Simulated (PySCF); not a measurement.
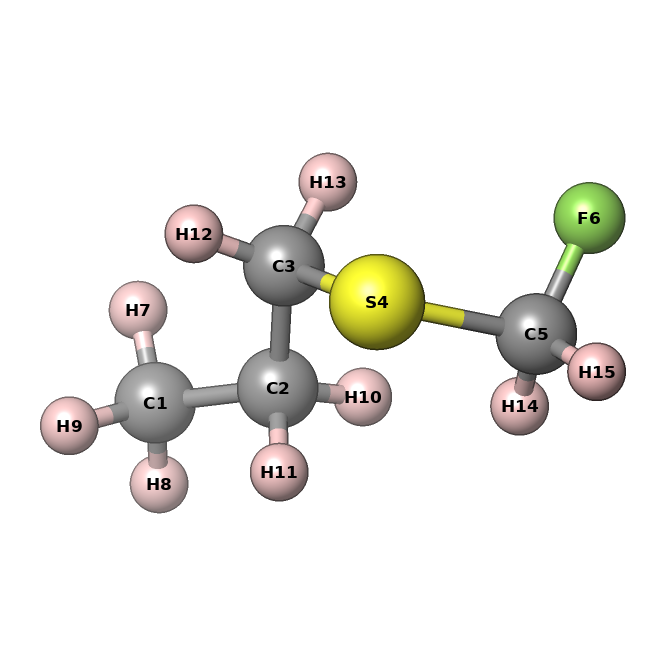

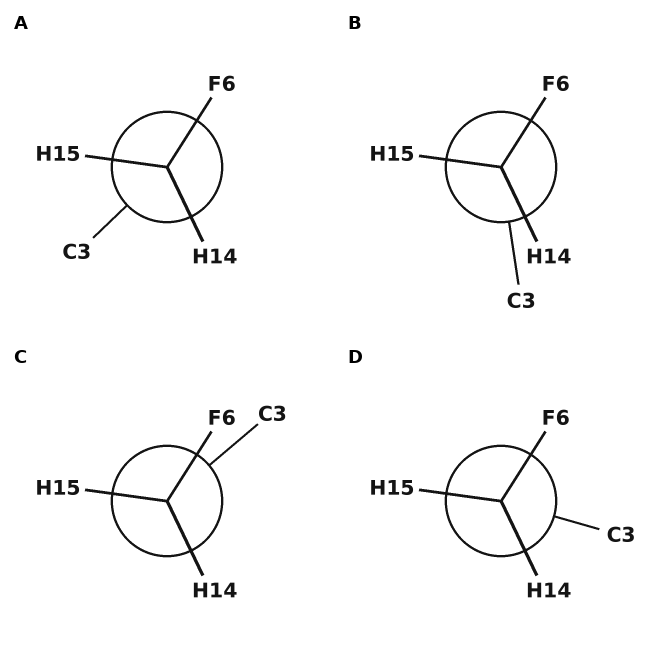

Atoms fade into the background with distance from the viewer. Bonds that would overlap in a projection are set slightly apart. Geometry: a frame of a GFN2-xTB molecular-dynamics simulation, not a minimum.

### Which Newman projection shows the view along C5–S4, with C5 in front?

D. The torsion angle F6–C5–S4–C3 is 73°, synclinal (gauche).

The PBE0/pcSseg-1 NMR shielding run behind this (15 atoms in its input) took 16 s (wall time) on one thread of Intel Xeon Platinum 8488C, with a peak memory of 0.74 GiB. The host was shared with other jobs.
